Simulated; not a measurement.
# Single-point calculation of C₂H₅BN (charge +1)

System: C₂H₅BN, charge +1.
Method: HF/STO-3G, UHF.

The geometry was optimised with HF/STO-3G.

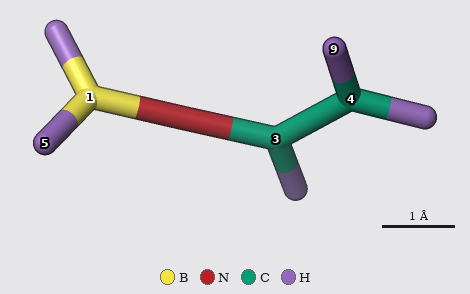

The input geometry (stick view, seen at a tilt; atoms are numbered from 1 in the order of the input).

Input:
```yaml
crystal:
  periodic: [false, false, false]
  atoms:
    - symbol: B
      position_ang: [-0.877072, 1.709326, -0.111075]
    - symbol: "N"
      position_ang: [-0.513152, 0.413857, -0.111010]
    - symbol: C
      position_ang: [-0.135959, -0.869825, -0.106460]
    - symbol: C
      position_ang: [1.176862, -1.285542, 0.215410]
    - symbol: H
      position_ang: [-1.294114, 2.182452, 0.864440]
    - symbol: H
      position_ang: [-0.768979, 2.329885, -1.087101]
    - symbol: H
      position_ang: [-0.879412, -1.626680, -0.363682]
    - symbol: H
      position_ang: [1.439618, -2.334497, 0.206897]
    - symbol: H
      position_ang: [1.940808, -0.565175, 0.475380]
basis:
  gaussian: {orbitals: STO-3G}
magnetization: {spin_polarized: true, initial_magnetization: 0}
hamiltonian: {xc: hf}
total_charge: 1
```

Machine: 1 thread of Arm Neoverse V1, 24 GiB of memory available, shared host.

Command:
```bash
dft run job.yaml --threads 1 --pin off --max-ram 3480MiB --events-out events.jsonl --progress --plain --runs-dir runs
```

The program's output:
```
Functional definition: HF
  name "HF"
  exchange = exact_x
  correlation = 0
339 factors; integrals over basis functions are off by at most 3.6e-5 eV
mean field evaluation 1: about -4228.1350 eV, gradient 2.1e1 eV
mean field evaluation 2: about -4228.2226 eV, gradient 2.1e1 eV
mean field evaluation 4: about -4231.7131 eV, gradient 2.8e0 eV
mean field evaluation 8: about -4231.8347 eV, gradient 6.3e-5 eV
mean field evaluation 16: about -4231.8231 eV, gradient 4.8e-1 eV
mean field evaluation 32: about -4231.9158 eV, gradient 5.7e-6 eV
mean field evaluation 64: about -4231.8703 eV, gradient 2.1e-1 eV
mean field evaluation 96: about -4231.4329 eV, gradient 9.2e-1 eV
mean field evaluation 128: about -4230.7370 eV, gradient 5.7e0 eV
mean field -4231.91581146 eV, -155.5200375756 hartree, gradient 5.7e-6 eV, S^2 0.327797; 5 other end points of the search recorded, 0 dependent functions left out
reference -4231.91581146 eV, -155.5200375756 hartree; 14, 14 occupied and 11, 11 virtual orbitals, 339 factors
Total energy: -4231.91581146 eV, -155.5200375756 hartree
```

Summary:

| quantity | value |
| --- | --- |
| outcome | converged |
| total energy | −155.520038 hartree |
| basis functions | 25 |
| ⟨S²⟩ | 0.328 |
| SCF solution under orbital rotations | stable |
| peak memory | 0.078 GiB |

Notes:

⟨S²⟩ is 0.33 against 0.00 for a pure state: the solution is spin-contaminated.

Time and hardware: the run behind this (9 atoms in its input) needed 0.48 s on one thread of Arm Neoverse V1. The machine was shared with other jobs. The program was a development build.
